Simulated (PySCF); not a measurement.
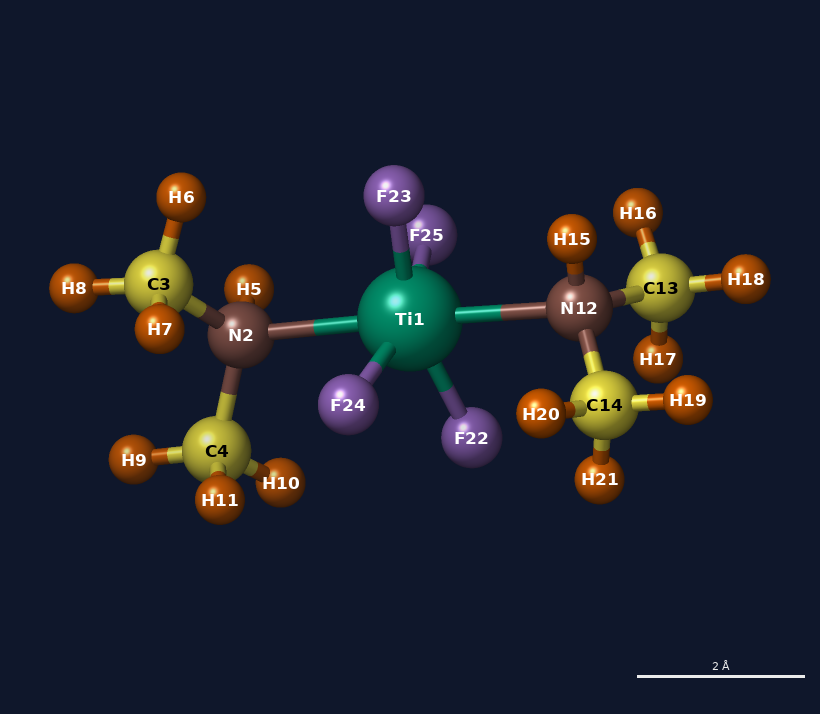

Charge 0, singlet. Computed geometry: PBE0-D3(BJ)/def2-SVP optimisation. No frequency run is at hand to confirm it as a minimum.

How are the neighbours of atom 2 arranged?

N2 has 4 neighbours (Ti1 at 2.21, C3 at 1.46, C4 at 1.46, H5 at 1.02 Å); the arrangement is tetrahedral.

What is the geometry at Ti1?

Ti1 has 6 neighbours (N2 at 2.21, N12 at 2.21, F22 at 1.81, F23 at 1.80, F24 at 1.80, F25 at 1.80 Å); the arrangement is octahedral.

What is the geometry at C14?

C14 has 4 neighbours (N12 at 1.46, H19 at 1.10, H20 at 1.10, H21 at 1.10 Å); the arrangement is tetrahedral.

Describe the coordination of atom 4.

C4 has 4 neighbours (N2 at 1.46, H9 at 1.10, H10 at 1.10, H11 at 1.10 Å); the arrangement is tetrahedral.

What is the dihedral angle F22–Ti1–N2–C4?

27° in size, that is syn (eclipsed).

The PBE0-D3(BJ)/def2-SVP geometry optimisation behind this (25 atoms in its input) needed 8.9 min (wall time) on 2 threads of AMD EPYC 9R45, with a peak memory of 1.5 GiB. The host was shared, so the time is rough.
